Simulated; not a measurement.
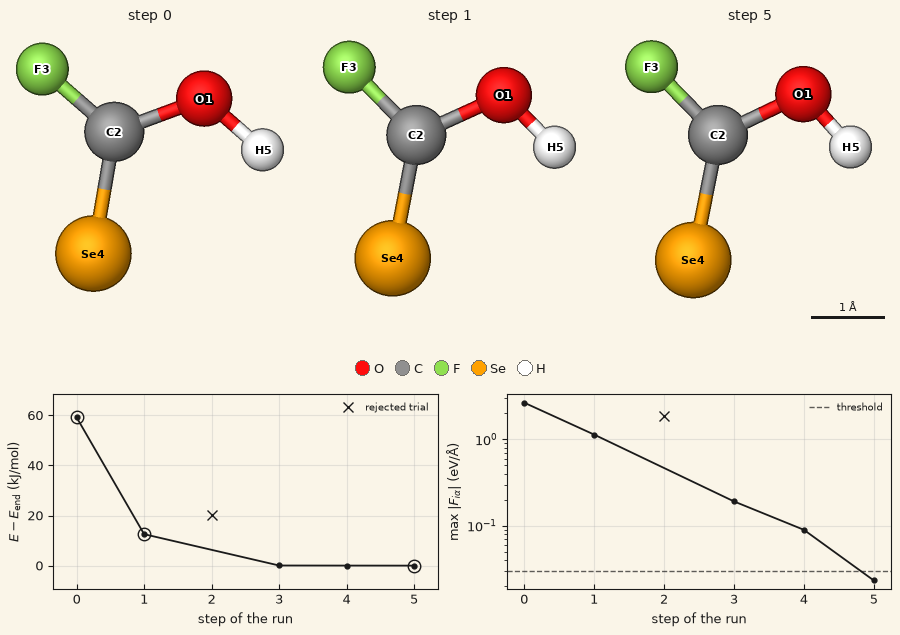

Frames of a relaxation of CHFOSe (coarse preliminary run), marked on the history of the run. A ball-and-stick model, seen from a free direction.

The start comes from a force field.

Theory: RKS PBE-D4/def2-SVP.

The input:
```yaml
crystal:
  periodic: [false, false, false]
  atoms:
    - {symbol: O, position_ang: [0.264200, 0.985400, 0.114900]}
    - {symbol: C, position_ang: [0.219700, -0.360500, 0.118400]}
    - {symbol: F, position_ang: [1.236000, -1.021100, 0.652800]}
    - {symbol: Se, position_ang: [-1.106600, -1.197500, -0.604100]}
    - {symbol: H, position_ang: [-0.563400, 1.520000, -0.323500]}
basis:
  gaussian: {orbitals: def2-SVP}
hamiltonian: {xc: pbe, dispersion: d4}
relax: {f_tol: 0.03, max_steps: 200}
```

Launched with:
```bash
dft run in.yaml --threads 2 --pin off --events-out ev --progress --plain --max-ram 4352MiB
```

**Describe the path.**

The energy falls by 59.1 kJ/mol in 4 accepted moves (5 points after the start). Largest force component: 2.7 eV/Å at the start, 0.023 eV/Å at the end. The line search rejected the trial step at point 2 of the run, counted from 0. The atom that moves furthest after the best rigid fit is H5 (0.17 Å). Largest moves by element: H 0.17 Å, F 0.13 Å, Se 0.09 Å, C 0.07 Å, O 0.06 Å. Near-neighbour distances that change, for instance: O1–H5 1.078 → 0.982 Å, C2–Se4 1.727 → 1.785 Å, O1–C2 1.347 → 1.328 Å. Among the angles between lasting bonds that change: C2–O1–H5 118.1° → 106.0°, O1–C2–F3 118.3° → 108.5°, O1–C2–Se4 120.6° → 127.3°. Cost: 9 s on 2 threads of Arm Neoverse V1, on a shared host. From step 0 to 1: H5 moves most (0.12 Å), energy −46.6 kJ/mol. From step 1 to 5: C2 moves most (0.09 Å), energy −12.6 kJ/mol.
